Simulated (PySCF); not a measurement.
**Run report: GaF, geometry relaxation**

The run: geometry relaxation of GaF. Method and program: PBE0-D3(BJ)/def2-TZVPD geometry optimisation, gas phase (PySCF 2.14.0).

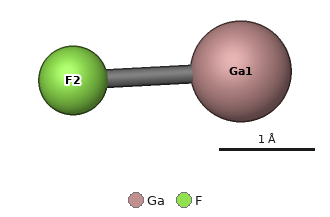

Figure 1. The input geometry (ball-and-stick view, seen at a tilt; atoms are numbered from 1 in the order of the input). Sticks mark near contacts.

### Input file
```
{"job": {"xc": "PBE0", "basis": "def2-TZVPD", "d3": "d3bj", "grid": 3, "kind": "geom", "shake": 0.01}, "charge": 0, "multiplicity": 1, "parts": [{"atoms": "0-0", "charge": 1, "multiplicity": 1}, {"atoms": "1-1", "charge": -1, "multiplicity": 1}]}
Ga     0.123879     0.028376     0.316124
F      0.656798     0.340782     1.995094
```

The first line tells a small driver script what to run in PySCF; the rest is the geometry in Å.

Run on 1 CPU thread, shared host.

Run as:
```bash
OMP_NUM_THREADS=1 python <driver script> task.json out
```

### Log
```
step   0  E = -2024.44901140  max force = 0.000187
step   1  E = -2024.44901998  max force = 0.000066
optimisation converged
```

### Trajectory as extended XYZ (Å, eV, eV/Å), 2 frames, from step=0 to step=1
```
2
Properties=species:S:1:pos:R:3:forces:R:3 step=0 energy=-55088.06353
Ga    0.1239    0.0284    0.3161    0.0025   0.0032   0.0096
F     0.6568    0.3408    1.9951   -0.0025  -0.0032  -0.0096
2
Properties=species:S:1:pos:R:3:forces:R:3 step=1 energy=-55088.06376
Ga    0.5343    0.6035    1.9323    0.0034  -0.0014  -0.0003
F     0.2464   -0.2344    0.3789   -0.0034   0.0014   0.0003
```

### Results in brief

| quantity | value |
| --- | --- |
| outcome | converged |
| total energy | −2024.449020 hartree |
| dipole moment | 2.32 D |
| point group | Cinfv |
| wall time | 4 s |
| peak memory | 0.37 GiB |

Hardware used: one thread of Arm Neoverse V2. The machine was shared with other jobs.
